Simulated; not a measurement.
# Amorphous 71Al₂O₃–29TiO₂ (mol %): pair distribution functions

Amorphous 71Al₂O₃–29TiO₂ (mol %) at 3.38 g/cm³. 137 atoms were held at 4000 K as a melt, then quenched to 300 K at 100 K/ps, with the pair potential of Pedone and co-workers (2006). After that the atoms were relaxed with PBE in the fixed cell. At this density PBE finds a pressure of 5.5 GPa: the cell would rather grow. g(r) compares the number of pairs at each distance with that of a uniform spread of atoms; distances are smeared by 0.05 Å.

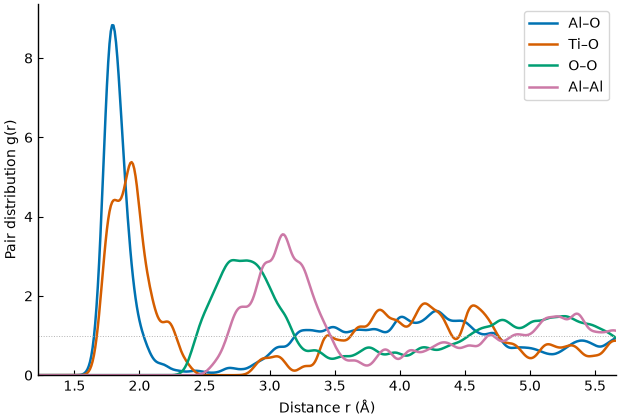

g(r) of Al–O peaks at 1.8 Å. Counted to 2.5 Å, an Al atom has 4.8 O neighbours on average, and 0.1 Å less makes that 4.7. The Ti–O bonds average 1.97 Å, with a spread of 0.16 Å, and no Ti–O pair lies between 2.37 and 2.90 Å, so neighbours can be counted without a choice of cutoff: 5.44 for each Ti atom on average. Beyond 5.7 Å, half the width of the box, the cell's own copies would show.

Values given without a source come from calculations.

The run (relaxation of atoms, PBE, Ti9Al44O84, 137 atoms, k-mesh 1×1×1, cutoff 420 eV) took 3 min on 4 threads of Arm Neoverse V1, shared host.
